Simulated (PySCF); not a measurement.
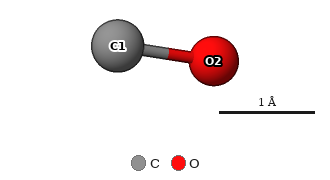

Figure 1. The structure as given in the input (ball-and-stick view, seen at an oblique angle; atoms are numbered from 1 in the order of the input). Bond lengths as drawn: C–O 1.11 Å.

**What a change does: single-point calculation on CO**

System: CO, charge +1, multiplicity 2.
Method of run 1: UKS r2SCAN-D4/def2-TZVPP (PySCF 2.14.0).

The geometry comes from this level: PBE0-D4/def2-TZVPP. Text and figures count atoms from 1; the logs count them from 0 in places.

Input, run 1:
```python
import json, numpy as np
from pyscf import gto, scf, dft, mp, cc, lib
mol = gto.M(atom="""
C      0.000000    -0.000000     0.010835
O     -0.000000     0.000000     1.117037
""", basis='def2-TZVPP', charge=1, spin=1, verbose=3, max_memory=4000)
def mean_field(mol):
    mf = dft.UKS(mol, xc='r2scan')
    mf.grids.level = 4
    mf.disp = "d4"
    mf.conv_tol = 1e-9; mf.chkfile = None; mf.max_cycle = 100
    return mf
last = {}
def solved(mol):
    mf = mean_field(mol); mf.kernel(last.get('dm'))
    if not mf.converged: mf = mf.newton().run(mf.mo_coeff, mf.mo_occ).undo_soscf()
    for _ in range(2 if mol.verbose or not last else 0):   # follow an internal instability downhill
        mo, _, stable, _ = mf.stability(return_status=True)
        if stable: break
        mf.kernel(mf.make_rdm1(mo, mf.mo_occ))
        if not mf.converged: mf = mf.newton().run(mf.mo_coeff, mf.mo_occ).undo_soscf()
    assert mf.converged
    last['dm'] = mf.make_rdm1()
    return mf
out = {}
def energy(mol, gradient=False):
    mf = out['mf'] = solved(mol)
    e = mf.e_tot
    out.update(e=e, ref=mf.e_tot)
    if not gradient: return e
    return e, mf.nuc_grad_method().kernel()
print('Total energy: %.8f Eh' % energy(mol))
mf = out.pop('mf')
out['s2'] = mf.spin_square()[0]
out['dipole'] = mf.dip_moment(unit='Debye').tolist()
out['x'] = mol.atom_coords(unit='angstrom').tolist()
json.dump(out, open('result.json', 'w'))
```

Command:
```bash
OMP_NUM_THREADS=2 python input.py
```

Hardware: 2 threads of Intel Xeon @ 2.70GHz, 189 GiB of memory available, shared host.

Output (run 1):
```
WARN: HOMO -0.35723792492302 >= LUMO -0.35723792492302
converged SCF energy = -112.790576568331  <S^2> = 0.77812042  2S+1 = 2.0279255
<class 'pyscf.dft.uks.UKS'> wavefunction is stable in the internal stability analysis
Total energy: -112.79057657 Eh
WARN: System has nonzero charge 1; the dipole moment is origin-dependent.
Location of origin: [0. 0. 0.]
Dipole moment(X, Y, Z, Debye): -0.00000, -0.00000,  0.39018
```

The input of run 2 differs as follows (lines with − go, lines with + come):
```diff
-    mf = dft.UKS(mol, xc='r2scan')
+    mf = dft.UKS(mol, xc='wb97m_v')
-    mf.disp = "d4"
+    mf.nlcgrids.level = 1
```

What does this change do to the results?

The total energies belong to different methods, so their difference says nothing on which is more stable or more accurate. The functional changes from r2SCAN to wb97m_v.

Output (run 2):
```
WARN: HOMO -0.371985625580042 >= LUMO -0.371985625580042
converged SCF energy = -112.816796972731  <S^2> = 0.76561505  2S+1 = 2.0155546
WARN: NLC contribution in gen_response is NOT included
<class 'pyscf.dft.uks.UKS'> wavefunction is stable in the internal stability analysis
Total energy: -112.81679697 Eh
WARN: System has nonzero charge 1; the dipole moment is origin-dependent.
Location of origin: [0. 0. 0.]
Dipole moment(X, Y, Z, Debye): -0.00000, -0.00000,  0.32197
```

The two runs side by side:

```csv
quantity,run 1,run 2
outcome,converged,converged
total energy (hartree),−112.790577,−112.816797
⟨S²⟩,0.778,0.766
wall time (shared host),30 s,36 s
```
